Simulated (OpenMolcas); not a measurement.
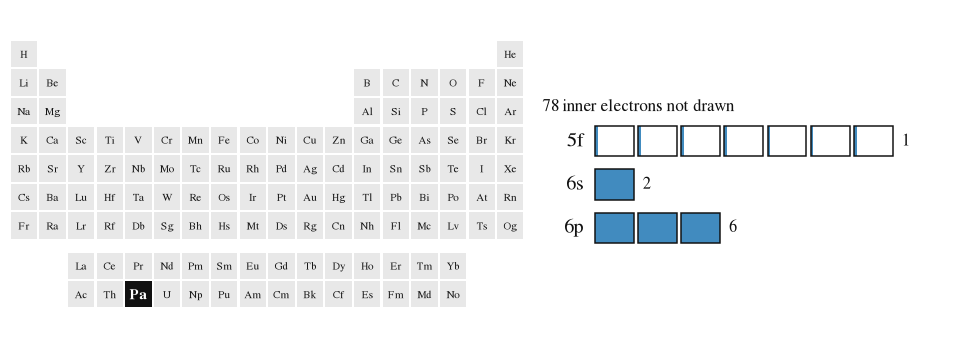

Left, the place of protactinium in the periodic table; right, the outer shells of the leading configuration of the lowest level: a box for each of the 2l + 1 orbitals, shaded by the share of the shell that is filled, with the electron count at the right.

# Pa⁴⁺ complex: multiconfigurational calculation

System: Pa⁴⁺ with 7 ligands (F; pentagonal bipyramid, 2.43 Å), neutralised by 7 outer point charges of +0.43 e, whose field is part of the energies.
Method: state-averaged CASSCF, active space 1 electron in the shell 5f, basis ANO-RCC-VDZP on the metal and ANO-RCC-VDZP on the ligands, DKH2 scalar Hamiltonian, spin-orbit coupling by RASSI with atomic mean-field integrals (OpenMolcas).

Results in brief:

- outcome: converged
- energy of the lowest spin-free term: −27875.92985 hartree
- energy of the lowest spin-orbit level: −27875.94480 hartree
- largest spread among components of a term: 0.0 cm⁻¹
- hardware: 1 thread of Arm Neoverse V1, 24 GiB of memory available, shared host
- wall time: 80 s
- peak memory: 1.3 GiB

Notes:

To bear in mind: covalent bonds, ligand orbitals missing from the active space; distances are set from ionic radii, not optimised.

Input:
```
&GATEWAY
Coord
8

Pa 0.0 0.0 0.0
F 2.430000 0.000000 0.000000
F 0.750911 2.311067 0.000000
F -1.965911 1.428318 0.000000
F -1.965911 -1.428318 0.000000
F 0.750911 -2.311067 0.000000
F 0.000000 0.000000 2.745900
F 0.000000 0.000000 -2.745900
Basis=Pa.ANO-RCC-VDZP,F.ANO-RCC-VDZP
Group=NoSym
NoMove
AngMom=0.0 0.0 0.0
AMFI
RICD
XField
7 Angstrom 0
5.230000 0.000000 0.000000 0.428571
1.616158 4.974025 0.000000 0.428571
-4.231159 3.074117 0.000000 0.428571
-4.231159 -3.074117 0.000000 0.428571
1.616158 -4.974025 0.000000 0.428571
0.000000 0.000000 5.545900 0.428571
0.000000 0.000000 -5.545900 0.428571
&SEWARD
&RASSCF
FileOrb=start.orb
Symmetry=1
Spin=2
nActEl=1 0 0
Inactive=78
Ras2=7
CIRoot=7 7 1
SDav=7
CIMx=300
Iter=150 100
PrWF=0.3
OrbListing=Nothing
MaxOrb=0
LevShft=1.0
>>> COPY $Project.JobIph JOB001
&RASSI
NrOfJobIphs=1 7
1 2 3 4 5 6 7
IphNames
JOB001
EJob
SpinOrbit
DIPRint=1.0
SOCoupling=1000.0
Subsets=2
Property=9
'ANGMOM' 1 'ANGMOM' 2 'ANGMOM' 3 'MLTPL  1' 1 'MLTPL  1' 2 'MLTPL  1' 3
'AMFI' 1 'AMFI' 2 'AMFI' 3
SOProperty=3
'ANGMOM' 1 'ANGMOM' 2 'ANGMOM' 3
```

The file start.orb holds starting orbitals from an earlier step. A driver script formed the levels outside the program, from RASSI's spin-orbit matrix and the active-space energies, averaged over the components of each term or state.

Launched with:
```bash
OMP_NUM_THREADS=1 MOLCAS_MEM=2457 MOLCAS_PROJECT=a pymolcas a.inp > a.log  # once for each step of the input, in one work folder
```

Log (extracts):
```
--- SEWARD ---
Basis set label: PA.ANO-RCC...8S7P5D3F1G.

      Electronic valence basis set:
      ------------------
      Associated Effective Charge  91.000000 au
      Associated Actual Charge     91.000000 au
      Nuclear Model: Point charge

      Shell  nPrim  nBasis  Cartesian Spherical Contaminant
         s      27       8        X
         p      24       7        X
         d      18       5                 X
         f      14       3                 X
         g       6       1                 X
                  Relativistic Douglas-Kroll-Hess integrals:
                    - DKH order of Hamiltonian: 2
                    - DKH order of Properties : 0
                  Atomic mean-field integrals
--- RASSCF ---
Wave function specifications:
      -----------------------------

      Number of closed shell electrons         156
      Number of electrons in active shells       1
      Max number of holes in RAS1 space          0
      Max nr of electrons in RAS3 space          0
      Number of inactive orbitals               78
      Number of active orbitals                  7
      Number of secondary orbitals              97
      Spin quantum number                      0.5
      State symmetry                             1
Orbital specifications:
      -----------------------

      Symmetry species                           1
                                                 a
      Frozen orbitals                            0
      Inactive orbitals                         78
      Active orbitals                            7
      RAS1 orbitals                              0
      RAS2 orbitals                              7
      RAS3 orbitals                              0
      Secondary orbitals                        97
      Deleted orbitals                           0
      Number of basis functions                182
      Number of CSFs                             7
      Number of root(s) required                 7
      Iter CI   SX   CI       RASSCF       Energy    max ROT     max BLB   max BLB  Level Ln srch  Step   QN
          iter iter root      energy       change     param      element    value   shift minimum  type update
 Nr of preliminary CI iterations:   1
      Total energies have been shifted. Add               -27000.00 au
        1   1    9    0  -874.84558267    0.00E+00  -7.07E-02   76 175 1 -3.36E-01*  0.88   0.00    SX    NO
        2   1    9    0  -875.77947013   -9.34E-01* -3.23E-02   46  99 1  9.12E-02*  0.96   0.00    SX    NO
        3   1    8    0  -875.88477527   -1.05E-01*  1.40E-02   46  99 1  5.01E-02*  1.00   0.00    SX    NO
        4   1    8    0  -875.90952996   -2.48E-02*  8.70E-03   46  99 1  3.15E-02*  1.01   0.00    SX    NO
        5   1    8    0  -875.91840261   -8.87E-03*  1.16E-02   46  99 1  1.98E-02*  1.02   2.50    LS   YES
        6   1    8    0  -875.92351628   -5.11E-03*  6.21E-03   41 108 1 -9.58E-03*  1.03   1.14    QN   YES
        7   1    7    0  -875.92412119   -6.05E-04*  4.24E-03   42 109 1 -5.11E-03*  1.02   1.70    LS   YES
        8   1    7    0  -875.92424428   -1.23E-04* -2.79E-03   45 120 1 -3.13E-03*  1.02   1.02    QN   YES
        9   1    7    0  -875.92433241   -8.81E-05* -1.33E-03   47  95 1  1.16E-03*  1.02   1.48    LS   YES
       10   1    7    0  -875.92434278   -1.04E-05* -1.95E-03   65 156 1  1.03E-03*  1.02   1.01    QN   YES
       11   1    6    0  -875.92435502   -1.22E-05* -2.69E-03   65 156 1  5.39E-04*  1.02   2.39    LS   YES
       12   1    6    0  -875.92436128   -6.26E-06* -8.46E-04   43 119 1  5.46E-04*  1.02   1.01    QN   YES
       13   1    6    0  -875.92436289   -1.61E-06* -7.67E-04   43 119 1  2.78E-04*  1.02   1.91    LS   YES
       14   1    6    0  -875.92436336   -4.74E-07* -3.00E-04   30  85 1 -3.03E-04*  1.02   1.00    QN   YES
       15   1    5    0  -875.92436358   -2.18E-07* -1.72E-04   34 119 1 -6.61E-05   1.02   1.57    LS   YES
       16   1    5    0  -875.92436361   -3.12E-08*  1.62E-04   24  79 1  8.76E-05   1.02   1.03    QN   YES
       17   1    5    0  -875.92436365   -3.59E-08*  1.58E-04   30  85 1  3.24E-05   1.02   1.97    LS   YES
       18   1    5    0  -875.92436366   -1.01E-08* -5.65E-05   37  97 1 -4.79E-05   1.02   0.91    QN   YES
       19   1    4    0  -875.92436367   -7.66E-09   5.91E-05   37  97 1 -1.29E-05   1.02   1.55    QN   YES
      Convergence after 19 iterations
       20   1    4    0  -875.92436367   -3.15E-09   5.91E-05   38 114 1 -6.01E-06   1.02   1.55    QN   YES
      Natural orbitals and occupation numbers for root  1
      sym 1:  -0.000000  -0.000000  -0.000000   0.000000   0.000000   1.000000   0.000000
      Natural orbitals and occupation numbers for root  2
      sym 1:   0.000000   1.000000  -0.000000   0.000000   0.000000  -0.000000  -0.000000
      Natural orbitals and occupation numbers for root  3
      sym 1:  -0.000000   0.000000  -0.000000  -0.000000   1.000000  -0.000000   0.000000
::    RASSCF root number  1 Total energy: -27875.92984508
::    RASSCF root number  2 Total energy: -27875.92984508
::    RASSCF root number  3 Total energy: -27875.92622319
::    RASSCF root number  4 Total energy: -27875.92622319
::    RASSCF root number  5 Total energy: -27875.92490461
::    RASSCF root number  6 Total energy: -27875.91675227
::    RASSCF root number  7 Total energy: -27875.91675227
--- RASSI ---
SPIN-FREE ENERGIES:
  (Shifted by EMIN (a.u.) =     -27875.9298450775)

 SF State       Relative EMIN(au)   Rel lowest level(eV)    D:o, cm**(-1)

     1             0.0000000000        0.0000000000              0.0000
     2             0.0000000006        0.0000000174              0.0001
     3             0.0036218871        0.0985565692            794.9123
     4             0.0036218915        0.0985566875            794.9133
     5             0.0049404647        0.1344368936           1084.3067
     6             0.0130928101        0.3562735135           2873.5397
     7             0.0130928108        0.3562735307           2873.5398
     Dipole printing threshold changed to   1.00000000E+00

++ Dipole transition strengths (spin-free states):
   -----------------------------------------------
     for osc. strength at least  1.00000000E+00

  ( Max oscillator strength is only    1.5510072014049291E-005 )
--
Eigenvalues of complex Hamiltonian:
   -----------------------------------
  (Shifted by EMIN (a.u.) =     -27875.9298450775)

 SO State       Relative EMIN(au)   Rel lowest level(eV)    D:o, cm**(-1)

     1            -0.0149584932        0.0000000000              0.0000
     2            -0.0149584932        0.0000000000              0.0000
     3            -0.0120016550        0.0804596650            648.9510
     4            -0.0120016550        0.0804596650            648.9510
     5            -0.0059259628        0.2457876726           1982.4113
     6            -0.0059259628        0.2457876726           1982.4113
     7             0.0148843530        0.8120652143           6549.7477
     8             0.0148843530        0.8120652143           6549.7477
     9             0.0149506756        0.8138699441           6564.3038
    10             0.0149506756        0.8138699441           6564.3038
    11             0.0162824807        0.8501102066           6856.6012
    12             0.0162824807        0.8501102066           6856.6012
    13             0.0251384665        1.0910938580           8800.2655
    14             0.0251384665        1.0910938580           8800.2655
Weights of the five most important spin-orbit-free states for each spin-orbit state.

 SO State  Total energy (au)           Spin-free states, spin, and weights
 -------------------------------------------------------------------------------------------------------
    1        -0.014958       1 0.5  0.3830    2 0.5  0.3830    3 0.5  0.1170    4 0.5  0.1170    5 0.5  0.0000
    2        -0.014958       1 0.5  0.3830    2 0.5  0.3830    3 0.5  0.1170    4 0.5  0.1170    5 0.5  0.0000
    3        -0.012002       5 0.5  0.4010    4 0.5  0.2995    3 0.5  0.2995    2 0.5  0.0000    7 0.5  0.0000
    4        -0.012002       5 0.5  0.4010    4 0.5  0.2995    3 0.5  0.2995    2 0.5  0.0000    7 0.5  0.0000
    5        -0.005926       6 0.5  0.3330    7 0.5  0.3330    2 0.5  0.1670    1 0.5  0.1670    5 0.5  0.0000
    6        -0.005926       6 0.5  0.3330    7 0.5  0.3330    2 0.5  0.1670    1 0.5  0.1670    5 0.5  0.0000
    7         0.014884       3 0.5  0.3830    4 0.5  0.3830    1 0.5  0.1170    2 0.5  0.1170    7 0.5  0.0000
    8         0.014884       3 0.5  0.3830    4 0.5  0.3830    1 0.5  0.1170    2 0.5  0.1170    7 0.5  0.0000
    9         0.014951       2 0.5  0.3330    1 0.5  0.3330    6 0.5  0.1670    7 0.5  0.1670    4 0.5  0.0000
   10         0.014951       2 0.5  0.3330    1 0.5  0.3330    6 0.5  0.1670    7 0.5  0.1670    4 0.5  0.0000
   11         0.016282       5 0.5  0.5990    4 0.5  0.2005    3 0.5  0.2005    1 0.5  0.0000    6 0.5  0.0000
   12         0.016282       5 0.5  0.5990    4 0.5  0.2005    3 0.5  0.2005    1 0.5  0.0000    6 0.5  0.0000
```

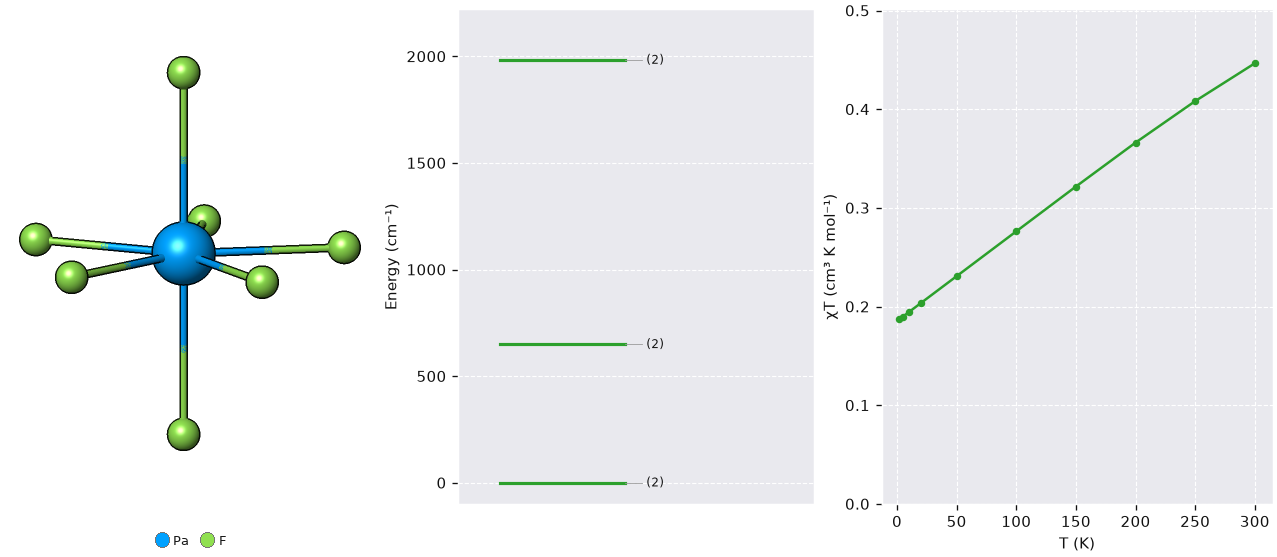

Pa⁴⁺ (5f) with 7 ligands, F⁻, at 2.43 Å (arrangement: pentagonal bipyramid, D5h), axial distortion 1.13, neutralised by outer point charges of +0.43 e, and its levels and susceptibility. Labels give the representation in O, Td, D4 or D3 as the site allows (double group for half-integer spin) where it could be assigned and, in brackets, the degeneracy; spin-free states, where drawn, share the zero of the spin-orbit levels. Powder susceptibility by Van Vleck's formula. The ground level is a Kramers doublet, 100 % from states of spin multiplicity 2, effective J = 2.55, with |mJ| = 3/2 the largest share (100 %). Its principal g values are 0.00, 0.00 and 2.44, easy-axis. The next level lies at 649 cm⁻¹. The lowest J multiplet spreads over 1,980 cm⁻¹. χT is 0.187 cm³ K mol⁻¹ at 2 K and 0.447 at 300 K, an effective moment of 1.89 μB. The active orbitals hold 97 to 99 % metal character (Löwdin), and the Mulliken charge of the metal is +2.90.
